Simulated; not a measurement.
C$_{2}$H$_{9}$GeN (SMILES C[CH2][GeH2][NH2])

```yaml
atoms:
  - { symbol: C, position_ang: [-0.1320, -0.9359, 1.9465] }
  - { symbol: C, position_ang: [-0.3432, 0.5567, 1.6805] }
  - { symbol: Ge, position_ang: [-0.9689, 0.9226, -0.1672] }
  - { symbol: N, position_ang: [-2.4888, -0.0347, -0.6688] }
  - { symbol: H, position_ang: [-1.0609, -1.5135, 1.7536] }
  - { symbol: H, position_ang: [0.6565, -1.3615, 1.2907] }
  - { symbol: H, position_ang: [0.1693, -1.1376, 2.9957] }
  - { symbol: H, position_ang: [-1.0958, 0.9829, 2.3780] }
  - { symbol: H, position_ang: [0.5929, 1.1336, 1.8410] }
  - { symbol: H, position_ang: [0.1318, 0.5031, -1.1828] }
  - { symbol: H, position_ang: [-1.3217, 2.4273, -0.3311] }
  - { symbol: H, position_ang: [-2.3204, -1.0475, -0.7005] }
  - { symbol: H, position_ang: [-3.2842, 0.1191, -0.0369] }
```

Geometry: PBE-D3(BJ)/def2-SVP.

Computed with an electronic-structure code, isolated molecule in a Gaussian basis; Kohn-Sham density functional theory, functional PBE0.

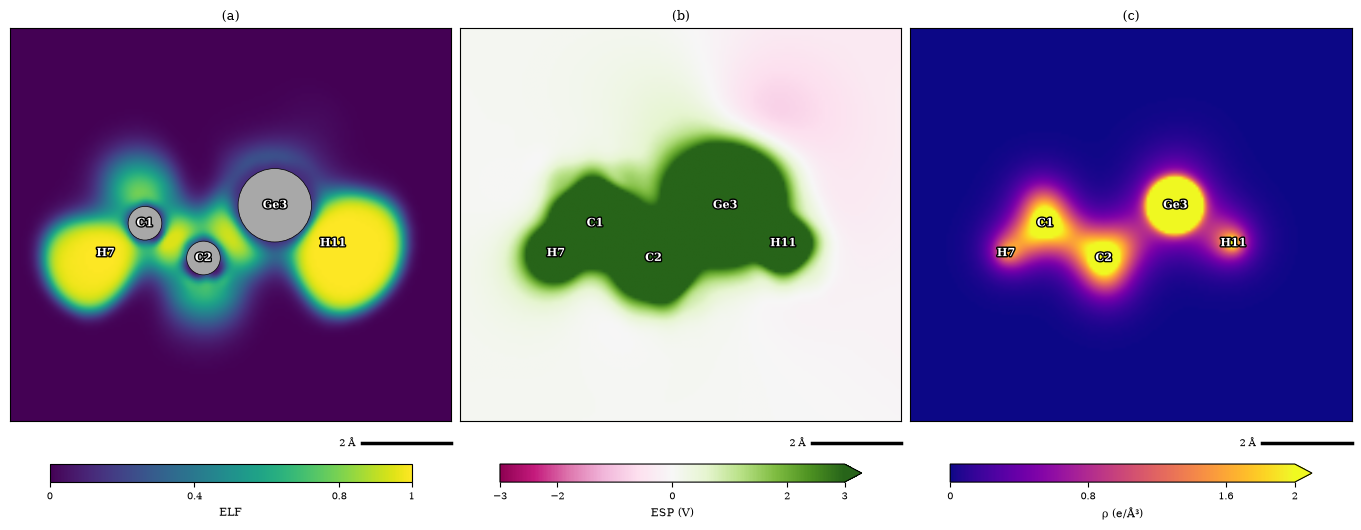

Figure 1. (a) ELF; (b) molecular electrostatic potential; (c) electron density on the plane of atoms C2, Ge3 and H11. Grey discs cover the atomic cores in the ELF map.

Question: What do the fields say about this system?

Answer:
- The plane passes through C, Ge and H nuclei.
- C–C (1.53 Å): ρ at the midpoint is about 1.6 e/Å³; the ELF peaks at about 0.95 between the atoms: a shared electron pair.
- C–Ge (1.98 Å): the density is about 0.85 e/Å³ at the midpoint; the ELF peaks at about 0.95 in the valence shell of C, 0.7 Å from its nucleus, and is about 0.75 at the midpoint.
- C–H (1.11 Å): ρ at the midpoint is about 1.9 e/Å³; the ELF climbs to about 1 towards the hydrogen, as it does in any bond to H (an ordinary covalent bond to hydrogen).
- Ge–H (1.55 Å): ρ at the midpoint is about 1 e/Å³; the ELF climbs to about 1 towards the hydrogen.
- In this plane, outside the dense part of the molecule, the potential is most negative (−0.8 V) near N4, which lies off the plane.

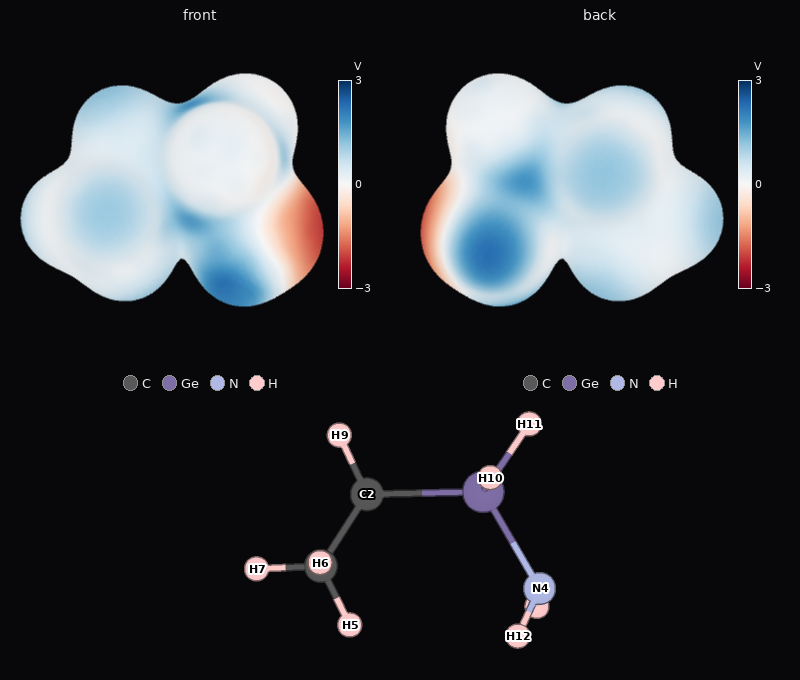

Figure 2. The electrostatic potential painted on the density surface at 0.004 e/bohr³, seen from the front and from behind; the colour scale runs from red (negative) to blue (positive). The bare structure is drawn below in the same view.

Question: Which sites attract a positive test charge, and which a negative one?

Answer: A positive charge is drawn to the negative regions and a negative charge to the positive ones. The most negative region (about −2.0 V) lies over N4, the most positive (about +2.2 V) over H12 and H13. N4 is a likely acceptor of a hydrogen bond.

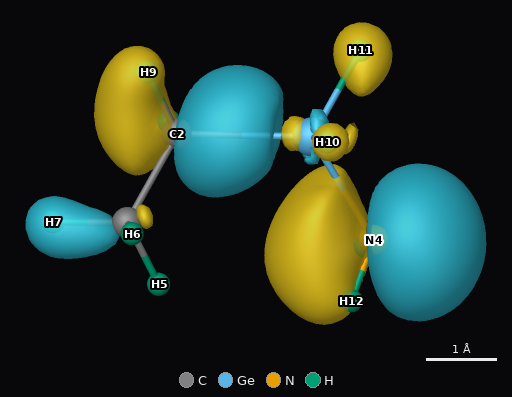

Figure 3. The HOMO at ±0.1 Å⁻³ᐟ² (yellow and cyan are the two phases), seen across its widest extent.

Question: Describe this orbital and give its energy.

Answer: It lies mainly on N4 (about 55 %), C2 (about 15 %) and Ge3 (about 10 %). Its energy is −7.09 eV.

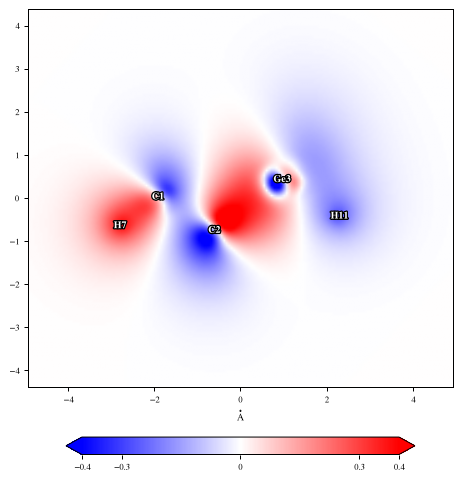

Figure 4. The HOMO−1 on the plane of atoms C2, Ge3 and H11 (values in Å⁻³ᐟ²; the overall sign is arbitrary).

Question: Where does this orbital lie, and at what energy?

Answer: It lies mainly on Ge3 (about 25 %), N4 (about 20 %), C2 (about 20 %), C1 (about 10 %), H10 (about 5 %) and H7 (about 5 %). Its energy is −8.63 eV.

Time and hardware: the run behind this (13 atoms in its input) took 8.4 s on 2 threads of Arm Neoverse V2. The command was `dft run input.yaml --threads 2 --pin off --max-ram 4350MiB --events-out events.jsonl --progress --plain --runs-dir runs`. The host was shared, and the program was a development build.
